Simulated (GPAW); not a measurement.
**1T-NiO2 monolayer in an electric field**

How does 1T-NiO2 monolayer screen a perpendicular field?

Method: GPAW, PAW setups; layer in a repeated cell with vacuum, relaxation of atoms and in-plane cell, in the first sound run; inputs show where later runs differ, in GPAW 26.7.0.

## (1) The starting structure

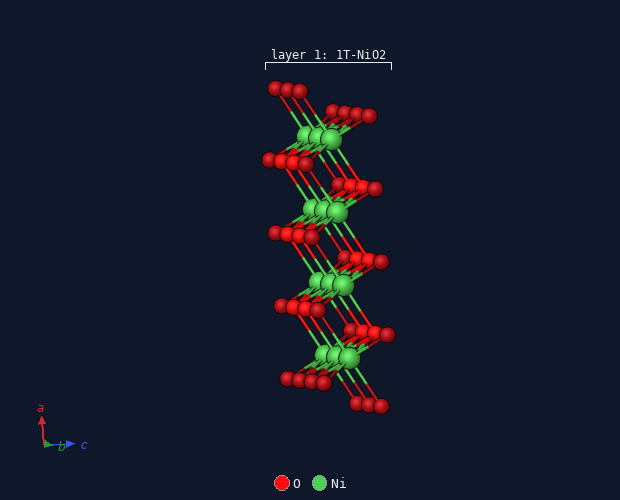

The starting structure, seen from the side, with the c axis across the page (oxygen red, nickel green). 3×2×1 cells are drawn. Some periodic images of atoms are drawn too.

The cell holds 3 atoms: 2 O and 1 Ni. Its edges and angles: a = 2.590 Å, b = 2.590 Å, c = 15.990 Å, α = 90.0°, β = 90.0°, γ = 120.0°. Vacuum lies along c.

## (2) Relaxation

The atoms are relaxed first, since the surface dipole, and with it the work function, follows the positions of the outer layers.

The input, run.py:

```python
import json
import numpy as np
from ase import Atoms
from ase.filters import FrechetCellFilter
from ase.optimize import BFGS
from gpaw import GPAW, PW

slab = Atoms(
    ['O', 'Ni', 'O'],
    positions=[
        [1.29492, 0.74762, 7.00000],
        [0.00000, 0.00000, 7.99491],
        [-0.00000, 1.49525, 8.98982]],
    cell=[[2.58985, 0.0, 0.0], [-1.29492, 2.24287, 0.0], [0.0, 0.0, 15.9898]],
    pbc=[True, True, True])

slab.calc = GPAW(mode=PW(600), xc='PBE', kpts={'size': (12, 12, 1), 'gamma': True},
                 occupations={'name': 'fermi-dirac', 'width': 0.05}, nbands='160%',
                 convergence={'density': 1e-05}, maxiter=200,
                 symmetry={'tolerance': 1e-3}, txt='slab.txt')
result = {}
# The in-plane cell is free; stress needs a cell that repeats along all three vectors
path = []
opt = BFGS(FrechetCellFilter(slab, mask=[1, 1, 0, 0, 0, 1]), maxstep=0.2)
opt.attach(lambda: path.append((slab.get_potential_energy(), slab.positions.tolist(), slab.get_forces().tolist())))
result['relaxed'] = bool(opt.run(fmax=0.02, steps=45))
result['path'] = path
result['cell'] = slab.cell.tolist()
print('in-plane lattice', slab.cell.cellpar().round(4)[[0, 1, 5]])
energy = slab.get_potential_energy()
fermi = slab.calc.get_fermi_level()
v = slab.calc.get_electrostatic_potential().mean((0, 1)) - fermi
n = slab.calc.get_pseudo_density().mean((0, 1))
L = slab.cell[2, 2]
z = np.arange(len(v)) * L / len(v)
low, high = slab.positions[:, 2].min(), slab.positions[:, 2].max()
below, above = np.interp([low - 4.8, high + 4.8], z, v)
slopes = [np.interp(x, z, np.gradient(v, z)) for x in (low - 4.8, high + 4.8)]
eps = np.array([[slab.calc.get_eigenvalues(k, s) for k in range(len(slab.calc.get_ibz_k_points()))]
                for s in range(slab.calc.get_number_of_spins())]) - fermi
top, bottom = eps[eps < 0].max(), eps[eps > 0].min()
dipole = slab.get_dipole_moment()[2]
print(f'energy {energy:.4f} eV, Fermi level {fermi:.4f} eV, dipole {dipole:.5f} e A')
print(f'potential 4.8 A off the faces, from the Fermi level: lower {below:.4f} eV, upper {above:.4f} eV')
print(f'slope of the potential there: lower {slopes[0]:.5f}, upper {slopes[1]:.5f} eV/A')
print(f'nearest levels on the mesh: {top:.4f} and {bottom:.4f} eV')
print('magnetic moment', round(slab.get_magnetic_moment(), 3))
result.update(energy=energy, fermi=fermi, dipole=dipole, below=below, above=above, slopes=slopes, edges=[top, bottom],
              z=z.tolist(), v=v.tolist(), n=n.tolist(), positions=slab.positions.tolist(),
              forces=slab.get_forces(apply_constraint=False).tolist(), moments=slab.get_magnetic_moments().tolist())
json.dump(result, open('result.json', 'w'))
```

Run with:

```sh
$ OMP_NUM_THREADS=1 OPENBLAS_NUM_THREADS=1 python run.py
```

Log:

```text
Step          Energy          fmax
BFGS:    0      -18.648735        3.028114
BFGS:    1      -18.967687        2.058048
BFGS:    2      -19.244855        0.735392
BFGS:    3      -19.311387        0.805549
BFGS:    4      -19.390976        0.793865
BFGS:    5      -19.445766        0.496286
BFGS:    6      -19.463492        0.132247
BFGS:    7      -19.460666        0.024109
BFGS:    8      -19.459059        0.002132
in-plane lattice [  2.7988   2.7988 120.    ]
energy -19.4591 eV, Fermi level -4.2602 eV, dipole 0.00025 e A
potential 4.8 A off the faces, from the Fermi level: lower 7.4732 eV, upper 7.4721 eV
slope of the potential there: lower -0.00031, upper 0.00083 eV/A
nearest levels on the mesh: -0.6978 and 0.6715 eV
magnetic moment 0.0
```

It took 2.7 min on 1 thread of Arm Neoverse V2, shared host; peak memory 0.26 GiB.

This run has no spin polarisation, although Ni can carry a moment.

This step gave:

- dipole along the normal: 2.54e-4 e·Å
- levels nearest the Fermi level on the mesh: -0.6978, 0.6715 eV from the Fermi level

Table of electrostatic potential energy of an electron (without an applied field's), less the Fermi level, planar mean by z:

```tsv
z (Å)	electrostatic potential energy of an electron (without an applied field's), less the Fermi level, planar mean (eV)
0	7.47
2	7.47
4	7.47
6	6.84
8	-15.5
10	6.86
12	7.47
14	7.47
```

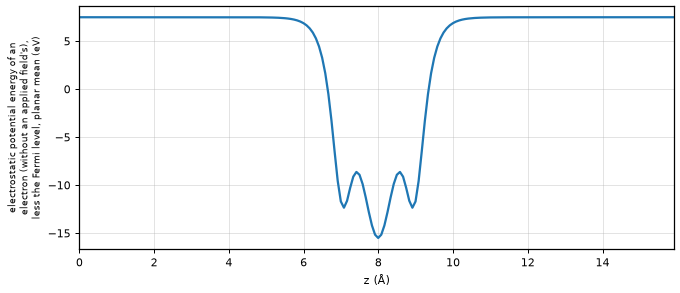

Electrostatic potential energy of an electron (without an applied field's), less the Fermi level, planar mean against z.

The pseudo valence density, planar mean by z:

```tsv
z (Å)	pseudo valence density, planar mean (e/Å³)
4	3.5e-5
5	0.00115
6	0.0505
7	1.08
8	3.08
9	1.08
10	0.0485
11	0.00111
12	3.4e-5
```

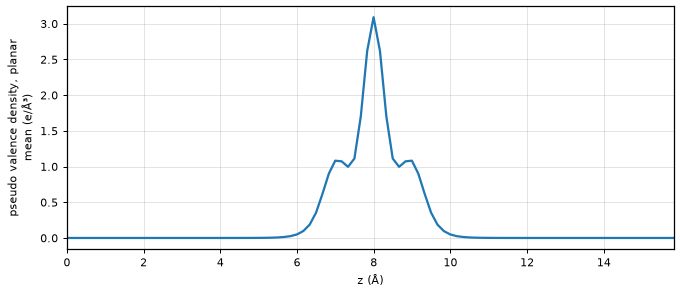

Pseudo valence density, planar mean, plotted against z.

The relaxation lowered the energy of the cell by 0.810 eV (energies extrapolated to zero smearing; the optimiser's log prints free energies). The largest force left on a free atom is 0.0021 eV/Å.

## (3) Plane waves, PBE

With the geometry fixed, the planar mean of the potential gives the vacuum level on each side.

This step: GPAW, PAW setups; slab in vacuum (GPAW 26.7.0).

The cell differs from the one that the last finished run ended in (c 15.990 → 15.937 Å).

Changes to run.py since step 2:

```diff
@@ -3,4 +3,2 @@
 from ase import Atoms
-from ase.filters import FrechetCellFilter
-from ase.optimize import BFGS
 from gpaw import GPAW, PW
@@ -10,21 +8,14 @@
     positions=[
-        [1.29492, 0.74762, 7.00000],
-        [0.00000, 0.00000, 7.99491],
-        [-0.00000, 1.49525, 8.98982]],
-    cell=[[2.58985, 0.0, 0.0], [-1.29492, 2.24287, 0.0], [0.0, 0.0, 15.9898]],
-    pbc=[True, True, True])
+        [1.39939, 0.80794, 7.00000],
+        [-0.00000, -0.00000, 7.96872],
+        [-0.00000, 1.61588, 8.93744]],
+    cell=[[2.79879, -0.0, 0.0], [-1.39939, 2.42382, 0.0], [0.0, 0.0, 15.9374]],
+    pbc=[True, True, False])
 
-slab.calc = GPAW(mode=PW(600), xc='PBE', kpts={'size': (12, 12, 1), 'gamma': True},
+slab.calc = GPAW(mode=PW(500), xc='PBE', kpts={'size': (12, 12, 1), 'gamma': True},
                  occupations={'name': 'fermi-dirac', 'width': 0.05}, nbands='160%',
                  convergence={'density': 1e-05}, maxiter=200,
+                 poissonsolver={'dipolelayer': 'xy'},
                  symmetry={'tolerance': 1e-3}, txt='slab.txt')
 result = {}
-# The in-plane cell is free; stress needs a cell that repeats along all three vectors
-path = []
-opt = BFGS(FrechetCellFilter(slab, mask=[1, 1, 0, 0, 0, 1]), maxstep=0.2)
-opt.attach(lambda: path.append((slab.get_potential_energy(), slab.positions.tolist(), slab.get_forces().tolist())))
-result['relaxed'] = bool(opt.run(fmax=0.02, steps=45))
-result['path'] = path
-result['cell'] = slab.cell.tolist()
-print('in-plane lattice', slab.cell.cellpar().round(4)[[0, 1, 5]])
 energy = slab.get_potential_energy()
```

Log:

```text
energy -18.7747 eV, Fermi level -4.2437 eV, dipole 0.00039 e A
potential 4.8 A off the faces, from the Fermi level: lower 7.4736 eV, upper 7.4654 eV
slope of the potential there: lower -0.00221, upper 0.00221 eV/A
nearest levels on the mesh: -0.6926 and 0.6667 eV
magnetic moment 0.0
```

Wall time 17 s (1 thread); peak memory 0.18 GiB.

This step gave:

```yaml
dipole_along_the_normal: 3.91e-4 e·Å
levels_nearest_the_fermi_level_on_the_mesh: -0.6926, 0.6667 eV from the Fermi level
upper_work_function: 7.465 eV
lower_work_function: 7.474 eV
upper_ionisation_energy: 8.158 eV
```

Electrostatic potential energy of an electron (without an applied field's), less the Fermi level, planar mean against z:

```tsv
z (Å)	electrostatic potential energy of an electron (without an applied field's), less the Fermi level, planar mean (eV)
0	7.47
1	7.47
2	7.47
3	7.47
4	7.47
5	7.45
6	6.77
7	-12.0
8	-15.4
9	-11.0
10	6.90
11	7.45
12	7.46
13	7.46
14	7.47
15	7.47
```

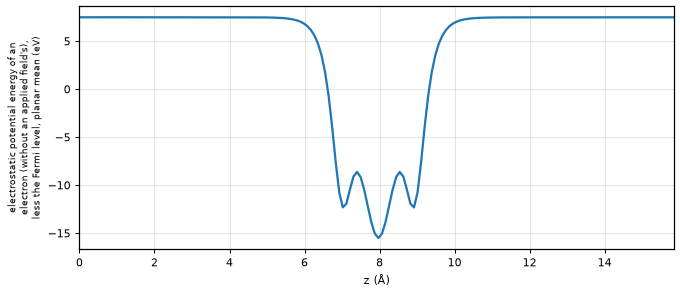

Electrostatic potential energy of an electron (without an applied field's), less the Fermi level, planar mean, plotted against z.

The pseudo valence density, planar mean by z:

```tsv
z (Å)	pseudo valence density, planar mean (e/Å³)
4	4.4e-5
5	0.00137
6	0.0598
7	1.08
8	2.99
9	1.03
10	0.0465
11	0.00104
12	3.6e-5
```

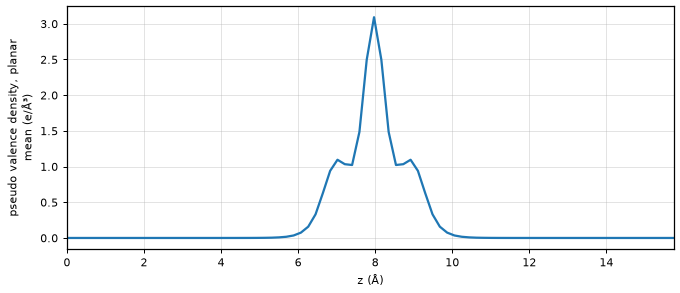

Pseudo valence density, planar mean, plotted against z.

The layer is gapped, so the Fermi level lies somewhere inside the gap, set by smearing and numerics, and these work functions are no property of the material; the band edges below the vacuum level are. The potential is flat to 0.002 eV/Å where it is read, so the vacuum is wide enough.

## (4) Field on

A uniform field along the normal polarises the slab; the atoms stay fixed, so this is the electronic response alone.

Changes to run.py since step 3:

```diff
@@ -4,2 +4,3 @@
 from gpaw import GPAW, PW
+from gpaw.external import ConstantElectricField
 
@@ -18,2 +19,3 @@
                  poissonsolver={'dipolelayer': 'xy'},
+                 external=ConstantElectricField(-0.2, [0, 0, 1]),
                  symmetry={'tolerance': 1e-3}, txt='slab.txt')
```

Log:

```text
energy -18.7769 eV, Fermi level -4.2443 eV, dipole -0.02326 e A
potential 4.8 A off the faces, from the Fermi level: lower 7.1602 eV, upper 7.7805 eV
slope of the potential there: lower -0.00217, upper 0.00217 eV/A
nearest levels on the mesh: -0.6922 and 0.6660 eV
magnetic moment 0.0
```

Run time: 65 s. Hardware: 1 thread; peak memory 0.28 GiB.

This step gave:

* dipole along the normal: -0.02326 e·Å
* levels nearest the Fermi level on the mesh: -0.6922, 0.6660 eV from the Fermi level
* potential below the slab, the applied field's own ramp left out: 7.160 eV from the Fermi level
* potential above the slab, the applied field's own ramp left out: 7.780 eV from the Fermi level

Electrostatic potential energy of an electron (without an applied field's), less the Fermi level, planar mean against z:

```tsv
z (Å)	electrostatic potential energy of an electron (without an applied field's), less the Fermi level, planar mean (eV)
0	7.47
1	7.16
2	7.16
3	7.16
4	7.16
5	7.14
6	6.47
7	-12.2
8	-15.4
9	-10.8
10	7.20
11	7.76
12	7.78
13	7.78
14	7.78
15	7.78
```

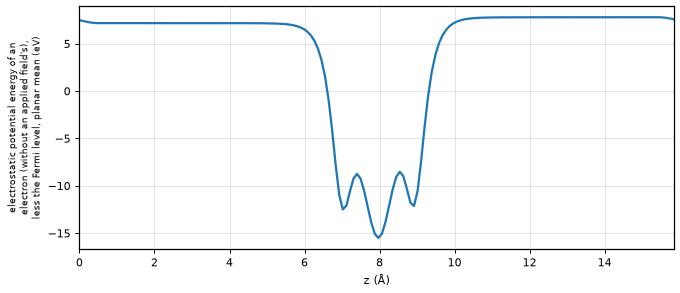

Electrostatic potential energy of an electron (without an applied field's), less the Fermi level, planar mean against z.

Force by atom:

```tsv
atom	x (eV/Å)	y (eV/Å)	z (eV/Å)	size
O1	-0.0002	-0.0004	0.0534	0.0534
Ni2	-0.0001	0.0000	-0.0390	0.0390
O3	0.0003	0.0004	-0.0139	0.0139
```

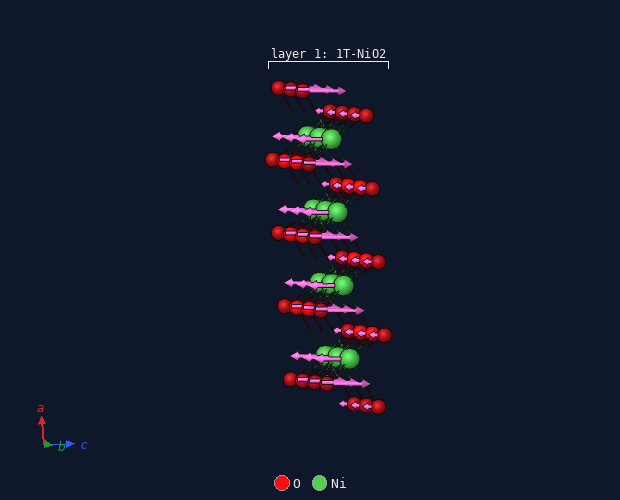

Force as arrows, the longest 0.0534 eV/Å. 3×2×1 cells are drawn. Some periodic images of atoms are drawn too.

The dipole is now -0.0233 e Å, against 3.9e-4 in the run without a field.

## (5) Field on

Changes to run.py since step 4:

```diff
@@ -19,3 +19,3 @@
                  poissonsolver={'dipolelayer': 'xy'},
-                 external=ConstantElectricField(-0.2, [0, 0, 1]),
+                 external=ConstantElectricField(-0.1, [0, 0, 1]),
                  symmetry={'tolerance': 1e-3}, txt='slab.txt')
```

Log:

```text
energy -18.7752 eV, Fermi level -4.2438 eV, dipole -0.01163 e A
potential 4.8 A off the faces, from the Fermi level: lower 7.3145 eV, upper 7.6246 eV
slope of the potential there: lower -0.00217, upper 0.00217 eV/A
nearest levels on the mesh: -0.6923 and 0.6661 eV
magnetic moment 0.0
```

The job ended after 65 s (1 thread; peak memory 0.29 GiB).

This step gave:

| Property | Result |
| --- | --- |
| dipole along the normal | -0.01163 e·Å |
| levels nearest the Fermi level on the mesh | -0.6923, 0.6661 eV from the Fermi level |
| potential below the slab, the applied field's own ramp left out | 7.314 eV from the Fermi level |
| potential above the slab, the applied field's own ramp left out | 7.625 eV from the Fermi level |

Electrostatic potential energy of an electron (without an applied field's), less the Fermi level, planar mean against z:

```tsv
z (Å)	electrostatic potential energy of an electron (without an applied field's), less the Fermi level, planar mean (eV)
0	7.47
1	7.32
2	7.31
3	7.31
4	7.31
5	7.29
6	6.62
7	-12.1
8	-15.4
9	-10.9
10	7.05
11	7.60
12	7.62
13	7.62
14	7.62
15	7.63
```

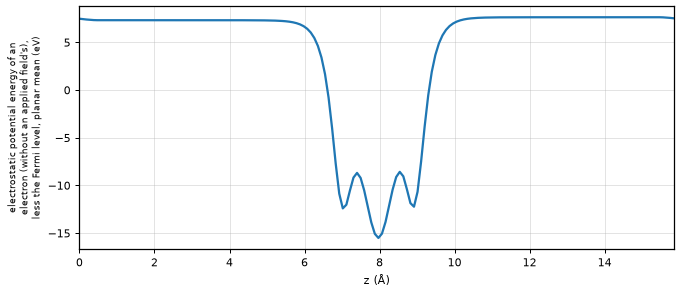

Electrostatic potential energy of an electron (without an applied field's), less the Fermi level, planar mean against z.

The dipole is now -0.0116 e Å, against 3.9e-4 in the run without a field.

## (6) Field on

Changes to run.py since step 5:

```diff
@@ -19,3 +19,3 @@
                  poissonsolver={'dipolelayer': 'xy'},
-                 external=ConstantElectricField(-0.1, [0, 0, 1]),
+                 external=ConstantElectricField(-0.05, [0, 0, 1]),
                  symmetry={'tolerance': 1e-3}, txt='slab.txt')
```

Log:

```text
energy -18.7747 eV, Fermi level -4.2436 eV, dipole -0.00581 e A
potential 4.8 A off the faces, from the Fermi level: lower 7.3918 eV, upper 7.5469 eV
slope of the potential there: lower -0.00217, upper 0.00217 eV/A
nearest levels on the mesh: -0.6923 and 0.6661 eV
magnetic moment 0.0
```

Wall time 65 s (1 thread); peak memory 0.28 GiB.

Table of electrostatic potential energy of an electron (without an applied field's), less the Fermi level, planar mean by z:

```tsv
z (Å)	electrostatic potential energy of an electron (without an applied field's), less the Fermi level, planar mean (eV)
0	7.47
1	7.39
2	7.39
3	7.39
4	7.39
5	7.37
6	6.69
7	-12.0
8	-15.4
9	-10.9
10	6.98
11	7.53
12	7.54
13	7.55
14	7.55
15	7.55
```

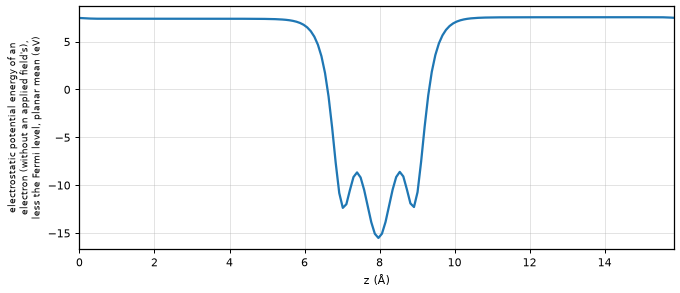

Electrostatic potential energy of an electron (without an applied field's), less the Fermi level, planar mean against z.

## (7) Field on

Changes to run.py since step 6:

```diff
@@ -19,3 +19,3 @@
                  poissonsolver={'dipolelayer': 'xy'},
-                 external=ConstantElectricField(-0.05, [0, 0, 1]),
+                 external=ConstantElectricField(0.05, [0, 0, 1]),
                  symmetry={'tolerance': 1e-3}, txt='slab.txt')
```

Log:

```text
energy -18.7747 eV, Fermi level -4.2436 eV, dipole 0.00581 e A
potential 4.8 A off the faces, from the Fermi level: lower 7.5469 eV, upper 7.3918 eV
slope of the potential there: lower -0.00217, upper 0.00217 eV/A
nearest levels on the mesh: -0.6923 and 0.6661 eV
magnetic moment 0.0
```

It took 68 s on 1 thread; peak memory 0.28 GiB.

## (8) Field on

Changes to run.py since step 7:

```diff
@@ -19,3 +19,3 @@
                  poissonsolver={'dipolelayer': 'xy'},
-                 external=ConstantElectricField(0.05, [0, 0, 1]),
+                 external=ConstantElectricField(0.1, [0, 0, 1]),
                  symmetry={'tolerance': 1e-3}, txt='slab.txt')
```

Log:

```text
energy -18.7752 eV, Fermi level -4.2437 eV, dipole 0.01163 e A
potential 4.8 A off the faces, from the Fermi level: lower 7.6246 eV, upper 7.3145 eV
slope of the potential there: lower -0.00217, upper 0.00217 eV/A
nearest levels on the mesh: -0.6923 and 0.6661 eV
magnetic moment 0.0
```

Elapsed: 65 s, on 1 thread; peak memory 0.28 GiB.

Table of electrostatic potential energy of an electron (without an applied field's), less the Fermi level, planar mean by z:

```tsv
z (Å)	electrostatic potential energy of an electron (without an applied field's), less the Fermi level, planar mean (eV)
0	7.47
1	7.63
2	7.62
3	7.62
4	7.62
5	7.60
6	6.91
7	-11.9
8	-15.4
9	-11.1
10	6.76
11	7.30
12	7.31
13	7.31
14	7.31
15	7.32
```

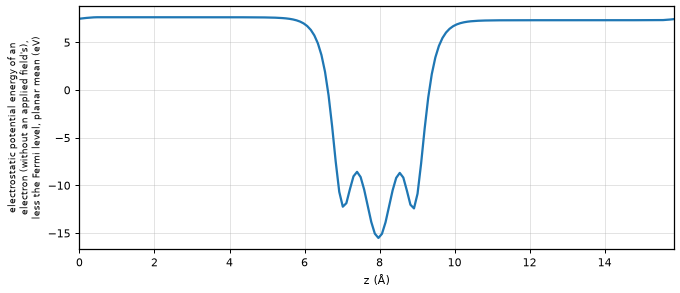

Electrostatic potential energy of an electron (without an applied field's), less the Fermi level, planar mean, plotted against z.

The dipole is now 0.0116 e Å, against 3.9e-4 in the run without a field.

(Continued in part 2 of 2.)

[Logs are printed without paths, hosts, clocks, repeated set-up lines and the standing remarks that a program may print on its own settings, such as how far it seeks lower states.]

[Hosts, paths, dates, database ids (printed as entryN), source tags and the programs' standing remarks are cut or masked in the printed files.]
